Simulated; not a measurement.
# Layer-resolved density of states of S/Ir(100)

The density of states of S/Ir(100), projected onto the atoms of each layer (PBE, 6 × 6 k-points in the plane). Symbols along the top name the layers, the dashed line is the Fermi level. The brightest or darkest 1 % of values share one colour.

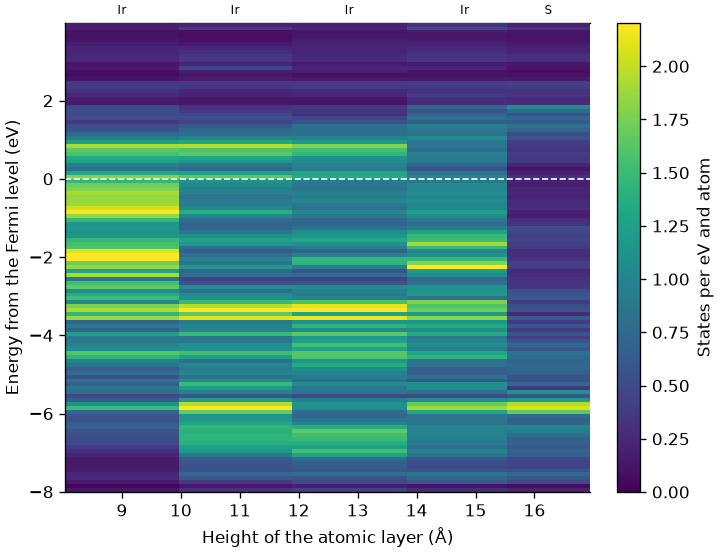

Within 1 eV of the Fermi level the Ir layer at 9.0 Å has the most states, 1.63 per eV and atom, and the S layer at 16.2 Å the fewest, 0.26. There is one S atom to 14.7 Å² of surface. S sits on the upper face alone, in hollows; whether it would rather sit elsewhere isn't told here. The lower face is bare. Spin–orbit coupling is left out.

Values given without a source come from calculations.

The run (relaxation of atoms and DOS, PBE, Ir8S, 18 atoms, k-mesh 6×6×1, cutoff 420 eV) took 4 min on 4 threads of Arm Neoverse V1, shared host.
